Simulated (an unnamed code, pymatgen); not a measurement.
# Indexing a powder pattern

Radiation: Mo Kα1 X-rays, λ = 0.7093 Å. One phase. Its formula is SbH2.

Calculated pattern (pymatgen): kinematic powder X-ray diffraction, neutral independent atoms without anomalous dispersion, Lorentz-polarisation factor of an unpolarised beam without monochromator, no thermal factor. Listed are lines of intensity 1 or more between 1° and 60°.

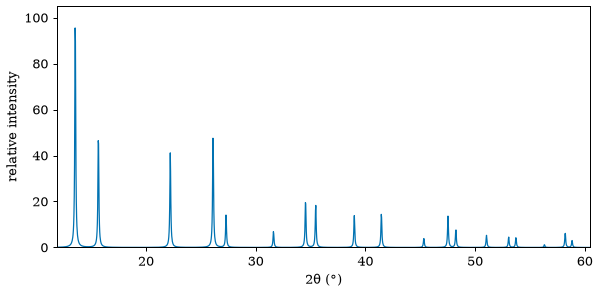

| 2θ (°) | d (Å) | I |
| --- | --- | --- |
| 13.551 | 3.0060 | 100.0 |
| 15.660 | 2.6033 | 49.3 |
| 22.216 | 1.8408 | 41.3 |
| 26.114 | 1.5698 | 49.7 |
| 27.297 | 1.5030 | 14.1 |
| 31.622 | 1.3016 | 7.0 |
| 34.545 | 1.1945 | 20.7 |
| 35.471 | 1.1642 | 18.7 |
| 38.987 | 1.0628 | 13.9 |
| 41.458 | 1.0020 | 14.8 |
| 45.328 | 0.9204 | 4.1 |
| 47.530 | 0.8801 | 13.6 |
| 48.246 | 0.8678 | 8.0 |
| 51.038 | 0.8232 | 5.3 |
| 53.061 | 0.7940 | 4.5 |
| 53.723 | 0.7849 | 4.3 |
| 56.319 | 0.7515 | 1.2 |
| 58.215 | 0.7291 | 6.5 |
| 58.838 | 0.7220 | 3.1 |

**Task.** Index the lines, give the cell and say what the absences tell of the space group.

Take 1/d² = (2 sin θ/λ)² for each line. The values are whole multiples N of one number, 0.036890 Å⁻², so the metric is cubic with N = h² + k² + l².

| 2θ (°) | 1/d² (Å⁻²) | N | hkl | a = d√N (Å) |
| --- | --- | --- | --- | --- |
| 13.551 | 0.11067 | 3 | 111 | 5.2066 |
| 15.660 | 0.14756 | 4 | 200 | 5.2065 |
| 22.216 | 0.29511 | 8 | 220 | 5.2066 |
| 26.114 | 0.40580 | 11 | 311 | 5.2064 |
| 27.297 | 0.44268 | 12 | 222 | 5.2065 |
| 31.622 | 0.59023 | 16 | 400 | 5.2065 |
| 34.545 | 0.70092 | 19 | 331 | 5.2065 |
| 35.471 | 0.73778 | 20 | 420 | 5.2066 |
| 38.987 | 0.88534 | 24 | 422 | 5.2065 |
| 41.458 | 0.99605 | 27 | 511, 333 | 5.2065 |
| 45.328 | 1.18048 | 32 | 440 | 5.2065 |
| 47.530 | 1.29116 | 35 | 531 | 5.2065 |
| 48.246 | 1.32801 | 36 | 442, 600 | 5.2065 |
| 51.038 | 1.47561 | 40 | 620 | 5.2065 |
| 53.061 | 1.58629 | 43 | 533 | 5.2065 |
| 53.723 | 1.62316 | 44 | 622 | 5.2065 |
| 56.319 | 1.77072 | 48 | 444 | 5.2065 |
| 58.215 | 1.88138 | 51 | 551, 711 | 5.2065 |
| 58.838 | 1.91824 | 52 | 640 | 5.2065 |

Cell: a = 5.2065 Å; volume 141.1 Å³.

All indices obey h, k, l all odd or all even, so the lattice is face-centred (F). The space group sets no further condition on zones or rows. Absences alone leave F23, Fm-3, F432, F-43m and Fm-3m; intensities must choose among them.

In the model, 4 formula units of SbH2 fill the cell, 11.8 Å³ a site, density 5.83 g/cm³.

Structure used (SbH2, Fm-3m (no. 225)):

```csv
site,atom,x,y,z
4a,Sb,0,0,0
8c,H,1/4,1/4,3/4
```

The structure is made up (other elements in a known structure type) and was relaxed with DFT (PBEsol) in that symmetry; it need not be stable.

What the underlying runs cost (SbH2), all on 4 threads of Arm Neoverse N1, shared host:

| program | run | level | atoms | k-mesh | cutoff | wall time |
| --- | --- | --- | --- | --- | --- | --- |
| pymatgen | X-ray powder pattern | – | – | – | – | 2.4 s |
| unnamed code | cell relaxation | PBEsol | 3 | 9×9×9 | 420 eV | 3.1 s |

[Logs are printed without paths, hosts, clocks, repeated set-up lines and the standing remarks that a program may print on its own settings, such as how far it seeks lower states.]

[A formula made up here can match a known compound.]
